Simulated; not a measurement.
**CH4Cl2Sn: molecular dynamics**

The plan is to follow the molecule's vibrations and see whether its bonds hold. The start is relaxed first. Runs: 150 steps of 0.25 fs under a Nosé-Hoover thermostat at 3000 K; 150 steps of 0.25 fs under a Langevin thermostat at 200 K. SMILES of the start: [CH3][SnH]([Cl])[Cl].

Method: RKS B3LYP-D4/def2-SVP.

## 1. The structure to begin with

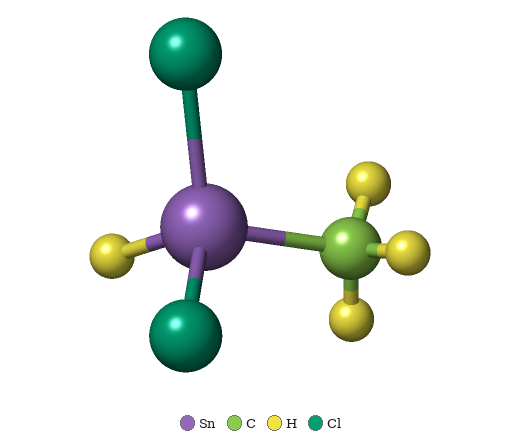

The starting structure, seen from a chosen angle (tin purple, carbon green, hydrogen yellow, chlorine teal).

Structure file:

```xyz
8

Sn    0.0000    0.0000    0.0000
C     0.0000    0.0000    2.1500
H    -0.9996   -0.3092    2.5205
H     0.7676   -0.7111    2.5205
H     0.2320    1.0203    2.5205
Cl    2.2726    0.0000   -0.8025
Cl   -1.1351    1.9666   -0.8025
H    -0.8195   -1.4198   -0.5794
```

## 2. Relaxing the start

input.yaml

```yaml
crystal:
  periodic: [false, false, false]
  atoms:
    - { symbol: Sn, position_ang: [0.0, 0.0, 0.0] }
    - { symbol: C, position_ang: [0.0, 0.0, 2.15] }
    - { symbol: H, position_ang: [-0.9996, -0.3092, 2.5205] }
    - { symbol: H, position_ang: [0.7676, -0.7111, 2.5205] }
    - { symbol: H, position_ang: [0.232, 1.0203, 2.5205] }
    - { symbol: Cl, position_ang: [2.2726, 0.0, -0.8025] }
    - { symbol: Cl, position_ang: [-1.1351, 1.9666, -0.8025] }
    - { symbol: H, position_ang: [-0.8195, -1.4198, -0.5794] }
basis:
  gaussian: { orbitals: def2-SVP }
hamiltonian:
  xc: b3lyp
  dispersion: d4
relax:
  f_tol: 0.02
  max_steps: 40
```

Started as:

```sh
$ dft run input.yaml --threads 2 --pin off --max-ram 3072MiB --backend cpu --events-out ev --progress --plain --runs-dir out
```

Output, shortened:

```text
Warning: RAYON_NUM_THREADS=2 ignored (pool sized by the plan → 2); use --threads N
[...]
Functional definition: B3LYP
[...]
1088 factors; integrals over basis functions are off by at most 3.3e-4 eV
[...]
mean field -31975.30317971 eV, -1175.0707182153 hartree, gradient 4.0e-5 eV, S^2 0.000000; 0 other end points of the search recorded, 0 dependent functions left out
[...]
reference -31975.30344246 eV, -1175.0707278713 hartree; 33, 33 occupied and 63, 63 virtual orbitals, 1088 factors
relax step   1: F+E_penalty+E_count = -31975.62544683 eV  Δ(F+E_penalty+E_count) = +0.000e0 eV  max|allowed force component| = 5.956e-1 eV/Å  Δτ_max = 0.0000 Å  (26 SCF iters, accepted)
[...]
relax step   5: F+E_penalty+E_count = -31975.70711478 eV  Δ(F+E_penalty+E_count) = -7.185e-4 eV  max|allowed force component| = 2.383e-2 eV/Å  Δτ_max = 0.0147 Å  (29 SCF iters, accepted)
[...]
relax step   6: F+E_penalty+E_count = -31975.70724800 eV  Δ(F+E_penalty+E_count) = -1.332e-4 eV  max|allowed force component| = 1.052e-2 eV/Å  Δτ_max = 0.0093 Å  (23 SCF iters, accepted)
1088 factors; integrals over basis functions are off by at most 3.2e-4 eV
[...]
mean field -31975.37706940 eV, -1175.0734336115 hartree, gradient 8.6e-6 eV, S^2 0.000000; 1 other end points of the search recorded, 0 dependent functions left out
[...]
reference -31975.37733117 eV, -1175.0734432313 hartree; 33, 33 occupied and 63, 63 virtual orbitals, 1088 factors
Total energy: -31975.70750977 eV, -1175.0855770709 hartree
Atom 0 at    -0.041265    -0.072937     0.026546 Å, force    -0.000234    -0.001722     0.001095 eV/Å
Atom 1 at     0.007111     0.011120     2.172985 Å, force    -0.000671    -0.010520    -0.007646 eV/Å
Atom 2 at    -0.978815    -0.262329     2.573525 Å, force    -0.009666     0.002823     0.003107 eV/Å
Atom 3 at     0.772682    -0.684842     2.542150 Å, force     0.007406    -0.001860     0.000830 eV/Å
Atom 4 at     0.259052     1.038615     2.466444 Å, force     0.002603     0.010030     0.004085 eV/Å
Atom 5 at     2.196051     0.011313    -0.745378 Å, force    -0.001738     0.000341    -0.000448 eV/Å
Atom 6 at    -1.099080     1.899634    -0.746724 Å, force     0.000585    -0.001519    -0.000217 eV/Å
Atom 7 at    -0.797737    -1.393775    -0.762448 Å, force     0.001716     0.002426    -0.000806 eV/Å
Dipole moment:    -0.238167    -0.412740     0.532122 e Å
```

It took 20 s on 2 threads of Arm Neoverse V1, shared host; peak memory 0.22 GiB.

The steps of the relaxation:

| step | energy from step 1 (eV) | largest force component (eV/Å) |
| --- | --- | --- |
| 1 | 0.0000 | 0.5956 |
| 2 | -0.0498 | 0.3216 |
| 3 | -0.0788 | 0.1178 |
| 4 | -0.0809 | 0.0425 |
| 5 | -0.0817 | 0.0238 |
| 6 | -0.0818 | 0.0105 |

Step 1 is the start.

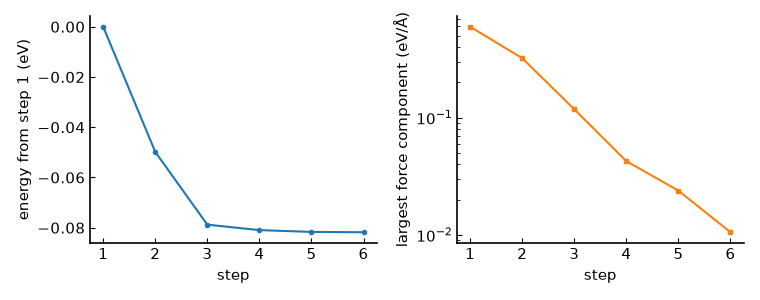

Energy and largest force along the relaxation.

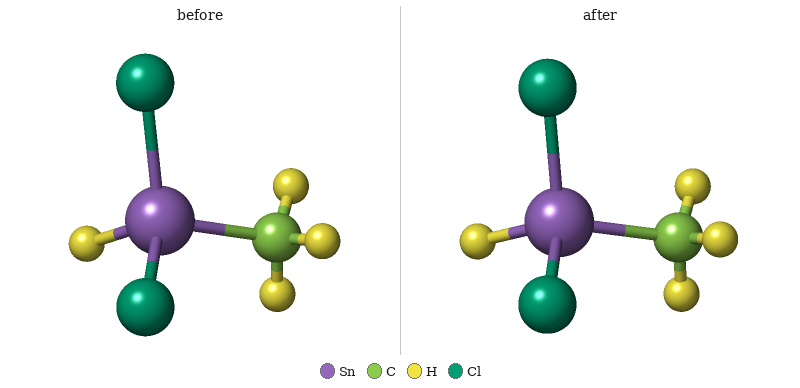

The structure before (left) and after (right), drawn at the same scale.

After: Bond lengths: Sn1–C2 2.149 Å, C2–H3 1.099 Å, C2–H4 1.099 Å, C2–H5 1.098 Å, Sn1–Cl6 2.368 Å, Sn1–Cl7 2.368 Å, Sn1–H8 1.714 Å. Angles: Sn1–C2–H3 109.5°, Sn1–C2–H4 109.1°, Sn1–C2–H5 108.0°, H3–C2–H4 110.2°, H3–C2–H5 110.0°, H4–C2–H5 110.1°, C2–Sn1–Cl6 107.6°, C2–Sn1–Cl7 107.7°, C2–Sn1–H8 120.0°, Cl6–Sn1–Cl7 106.6°, Cl6–Sn1–H8 107.1°, Cl7–Sn1–H8 107.1°.

## 3. Run 1

150 steps of 0.25 fs under a Nosé-Hoover thermostat at 3000 K, from the relaxed start.

input.yaml

```yaml
crystal:
  periodic: [false, false, false]
  atoms:
    - { symbol: Sn, position_ang: [-0.041265, -0.072937, 0.026546] }
    - { symbol: C, position_ang: [0.007111, 0.01112, 2.172985] }
    - { symbol: H, position_ang: [-0.978815, -0.262329, 2.573525] }
    - { symbol: H, position_ang: [0.772682, -0.684842, 2.54215] }
    - { symbol: H, position_ang: [0.259052, 1.038615, 2.466444] }
    - { symbol: Cl, position_ang: [2.196051, 0.011313, -0.745378] }
    - { symbol: Cl, position_ang: [-1.09908, 1.899634, -0.746724] }
    - { symbol: H, position_ang: [-0.797737, -1.393775, -0.762448] }
basis:
  gaussian: { orbitals: def2-SVP }
hamiltonian:
  xc: b3lyp
  dispersion: d4
md:
  timestep: 0.25
  n_steps: 150
  ensemble: nvt_nose_hoover
  temperature: 3000.0
  initial_velocities: maxwell_boltzmann
  seed: 38457
  nose_hoover: { tau: 100.0, chain_length: 1 }
```

Started as:

```sh
$ dft run input.yaml --threads 2 --pin off --max-ram 3072MiB --backend cpu --events-out ev --progress --plain --runs-dir out
```

Output, shortened:

```text
Warning: RAYON_NUM_THREADS=2 ignored (pool sized by the plan → 2); use --threads N
[...]
[... 1 set-up line as earlier in the session ...]
[...]
1087 factors; integrals over basis functions are off by at most 3.2e-4 eV
[...]
mean field -31975.37706898 eV, -1175.0734335961 hartree, gradient 5.3e-5 eV, S^2 0.000000; 0 other end points of the search recorded, 0 dependent functions left out
[...]
reference -31975.37733077 eV, -1175.0734432164 hartree; 33, 33 occupied and 63, 63 virtual orbitals, 1087 factors
md step     0: t =     0.00 fs  T =  3000.0 K  F+E_penalty+E_count = -31975.70724758 eV  E_kin = 2.326680 eV  conserved = -31973.38056760 eV  (26 SCF iters)
[...]
md step    19: t =     4.75 fs  T =  1447.5 K  F+E_penalty+E_count = -31974.49920383 eV  E_kin = 1.122596 eV  conserved = -31973.37719514 eV  (30 SCF iters, 3 dispersion substeps)
[...]
md step    38: t =     9.50 fs  T =   870.7 K  F+E_penalty+E_count = -31974.04704869 eV  E_kin = 0.675303 eV  conserved = -31973.37537800 eV  (30 SCF iters, 3 dispersion substeps)
[...]
md step    57: t =    14.25 fs  T =   697.3 K  F+E_penalty+E_count = -31973.90967467 eV  E_kin = 0.540833 eV  conserved = -31973.37694646 eV  (23 SCF iters, 3 dispersion substeps)
[...]
md step    74: t =    18.50 fs  T =  1889.9 K  F+E_penalty+E_count = -31974.83087001 eV  E_kin = 1.465735 eV  conserved = -31973.37949290 eV  (26 SCF iters, 3 dispersion substeps)
md step    75: t =    18.75 fs  T =  1909.5 K  F+E_penalty+E_count = -31974.84554998 eV  E_kin = 1.480944 eV  conserved = -31973.37964590 eV  (29 SCF iters, 3 dispersion substeps)
```

## 4. The output, continued: dynamics from the start

Output, continued, shortened:

```text
md step    76: t =    19.00 fs  T =  1900.0 K  F+E_penalty+E_count = -31974.83753840 eV  E_kin = 1.473549 eV  conserved = -31973.37971948 eV  (29 SCF iters, 3 dispersion substeps)
[...]
md step    94: t =    23.50 fs  T =  2564.7 K  F+E_penalty+E_count = -31975.33978180 eV  E_kin = 1.989084 eV  conserved = -31973.37999303 eV  (29 SCF iters, 3 dispersion substeps)
[...]
md step   112: t =    28.00 fs  T =  1541.0 K  F+E_penalty+E_count = -31974.52787655 eV  E_kin = 1.195100 eV  conserved = -31973.37745629 eV  (31 SCF iters, 3 dispersion substeps)
[...]
md step   130: t =    32.50 fs  T =  1082.5 K  F+E_penalty+E_count = -31974.15471202 eV  E_kin = 0.839551 eV  conserved = -31973.37581349 eV  (28 SCF iters, 3 dispersion substeps)
[...]
Total energy: -31974.26041561 eV, -1175.0323973416 hartree
Atom 0 at     0.022755    -0.008730     0.007113 Å, force    -0.852939    -0.581990     1.850367 eV/Å
Atom 1 at    -0.264591    -0.100386     2.350303 Å, force    -0.995479     2.169090     1.470683 eV/Å
Atom 2 at    -1.464169     0.328310     2.741690 Å, force     3.595625    -1.179940    -1.581184 eV/Å
Atom 3 at    -0.030588    -1.013607     3.021796 Å, force    -0.208044     0.966911    -1.538773 eV/Å
Atom 4 at     0.523753     0.733203     2.616758 Å, force    -1.551177    -1.344714    -0.042020 eV/Å
Atom 5 at     2.265264    -0.116144    -0.802701 Å, force    -0.411822     0.150104     0.210598 eV/Å
Atom 6 at    -1.254465     1.842139    -0.707883 Å, force     0.295844     0.564035     0.023361 eV/Å
Atom 7 at    -1.045230    -1.078525    -0.734842 Å, force     0.127991    -0.743496    -0.393031 eV/Å
Dipole moment:    -0.021597    -0.303607     0.409584 e Å
```

Wall time 7.1 min (2 threads of Arm Neoverse V1, shared host); peak memory 0.22 GiB.

## 5. Frames and traces

The trajectory, every 11 steps (energies from step 0):

| time (fs) | T (K) | potential energy change (meV/atom) | conserved energy change (meV/atom) |
| --- | --- | --- | --- |
| 0.0 | 3000 | 0.0 | 0.00 |
| 2.8 | 1620 | 134.2 | 0.44 |
| 5.5 | 1713 | 125.2 | 0.33 |
| 8.2 | 1532 | 142.8 | 0.17 |
| 11.0 | 1498 | 146.2 | 0.03 |
| 13.8 | 825 | 212.3 | 0.43 |
| 16.5 | 1096 | 186.2 | 0.38 |
| 19.2 | 1861 | 112.6 | 0.11 |
| 22.0 | 1927 | 107.1 | 0.26 |
| 24.8 | 2184 | 83.8 | 0.31 |
| 27.5 | 1494 | 151.8 | 0.41 |
| 30.2 | 1915 | 112.0 | 0.18 |
| 33.0 | 1086 | 193.9 | 0.64 |
| 35.8 | 1936 | 112.6 | 0.22 |
| 37.5 | 1243 | 180.9 | 0.40 |

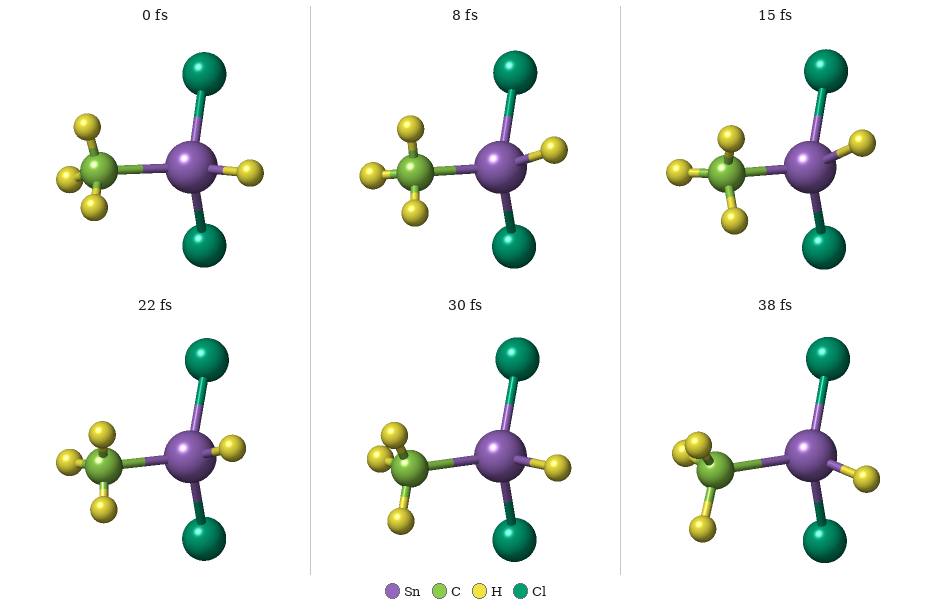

Six frames of the run, seen from a chosen angle. Sticks join atoms within a bonding distance in each frame.

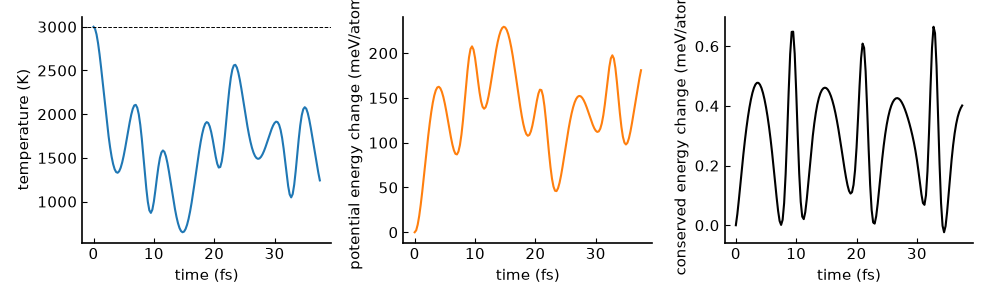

Traces against time; each panel has its own scale. The dashed line is the set temperature.

(Continued in part 2 of 2.)
